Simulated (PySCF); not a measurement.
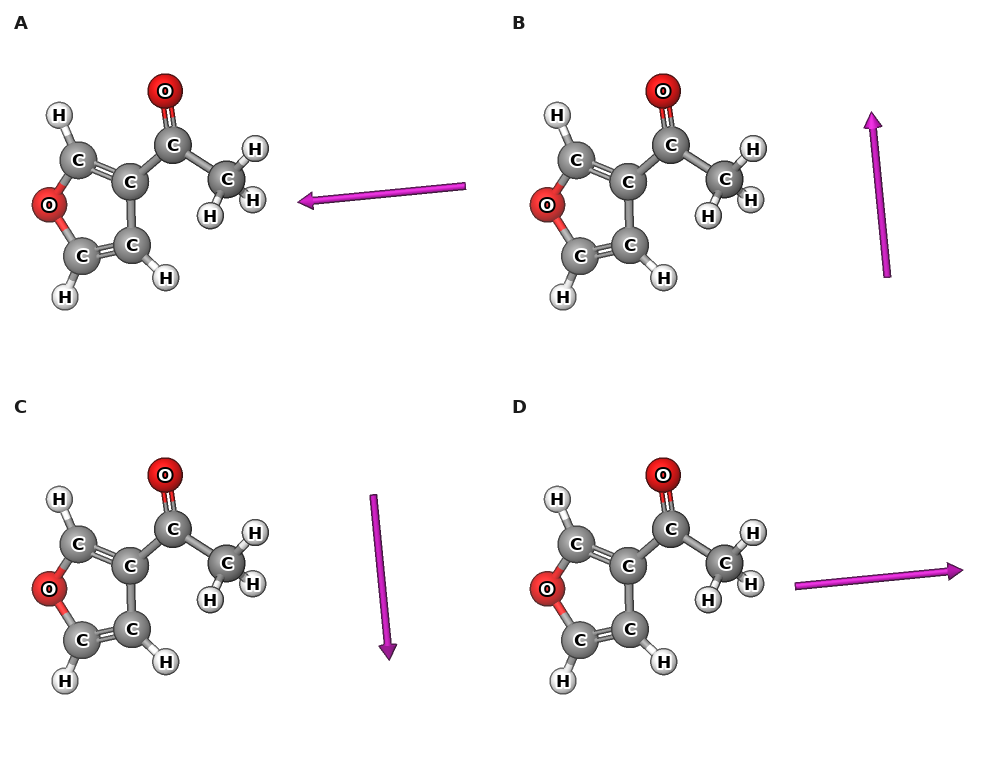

The same molecule four times, each with an arrow. The geometry was computed by an optimisation with GFN2-xTB. No frequency run is at hand to confirm it as a minimum. Properties computed with B3LYP/def2-SVPD, gas phase (PySCF 2.14.0).

> Which arrow points along the dipole moment, from the negative to the positive end?

C. The dipole moment is 3.30 D.

Time and hardware: the TDDFT B3LYP/def2-SVPD run behind this (14 atoms in its input) needed 32 s of wall time on one thread (processor not recorded).
